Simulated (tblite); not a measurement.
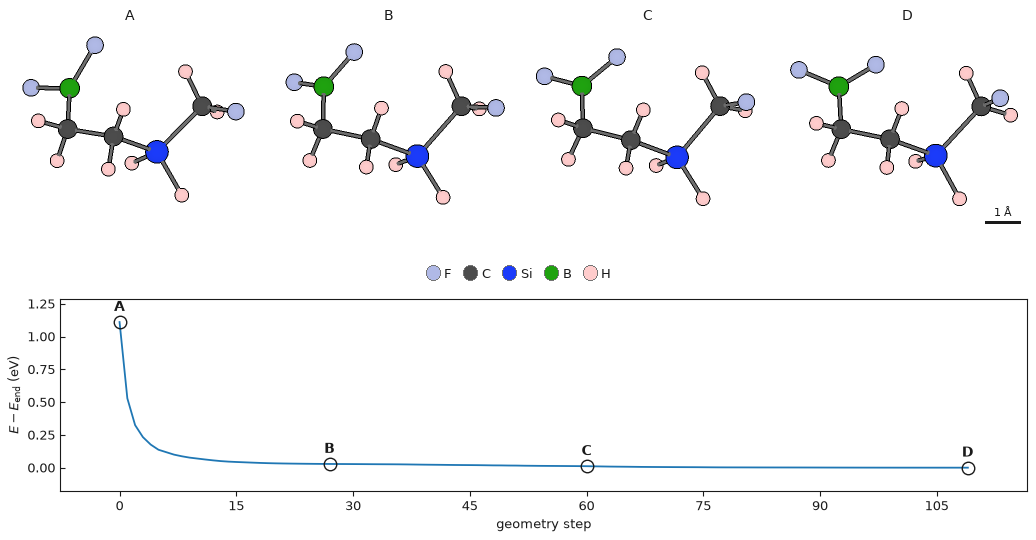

Frames of a relaxation of C3H8BF3Si, marked on the history of the run. Style: ball-and-stick. Shown from a free direction.

Theory: GFN2-xTB geometry optimisation, gas phase in tblite 0.8.0. 

> What happens along the run?

The atom that moves furthest after the best rigid fit is an F atom (0.83 Å). Largest moves by element: F 0.83 Å, H 0.64 Å, B 0.24 Å, Si 0.18 Å, C 0.15 Å. Near-neighbour distances that change, for instance: B–F 1.470 → 1.318 Å, B–F 1.439 → 1.319 Å, C–Si 1.849 → 1.910 Å, C–H 1.131 → 1.091 Å. Among the angles between lasting bonds that change: Si–C–C 105.9° → 114.2°, C–B–F 115.0° → 122.7°, C–C–H 115.6° → 108.7°. Among other motions, groups turn about B–C by about 35°, C–Si by about 25°. The energy falls by 1.110 eV in 109 geometry steps. Cost: 1.2 s on 1 thread of Arm Neoverse N1 (shared host). From step 0 to 27: an H atom moves most (0.21 Å), energy −1.082 eV. From step 27 to 60: an F atom moves most (0.41 Å), energy −0.017 eV. From step 60 to 109: an F atom moves most (0.36 Å), energy −0.011 eV.
